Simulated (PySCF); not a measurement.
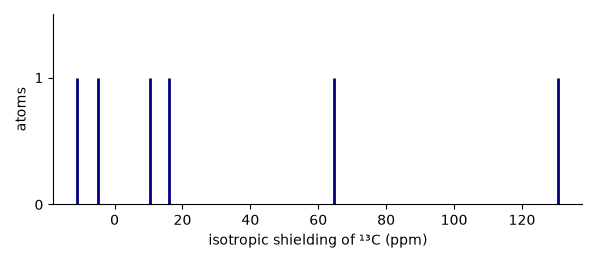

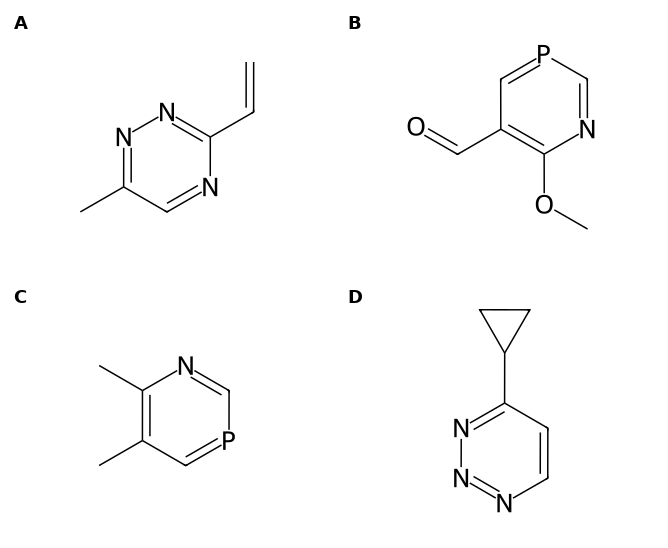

The sticks are computed shieldings of one of the molecules, for one fixed geometry (GFN2-xTB) with near-equal lines merged to their mean. Low shielding means a high chemical shift. Method: GIAO PBE0/pcSseg-1 NMR shielding, non-relativistic, gas phase (PySCF 2.14.0).

### Which molecule gives this pattern?

B, `COc1ncpcc1C=O`. Its 6 C atoms give lines at −11.0, −4.9, 10.5, 16.2, 64.6, 130.7 ppm.

The geometry is semi-empirical. Around P such bond lengths and angles can be off by a tenth of an ångström or more and by several degrees, and values that hang on the shape move with them.

Timing: 4 timed runs behind this (PBE0/pcSseg-1 NMR shielding; inputs of 16 atoms) took 80 s to 1.8 min of wall time each, on one thread (processor not recorded).
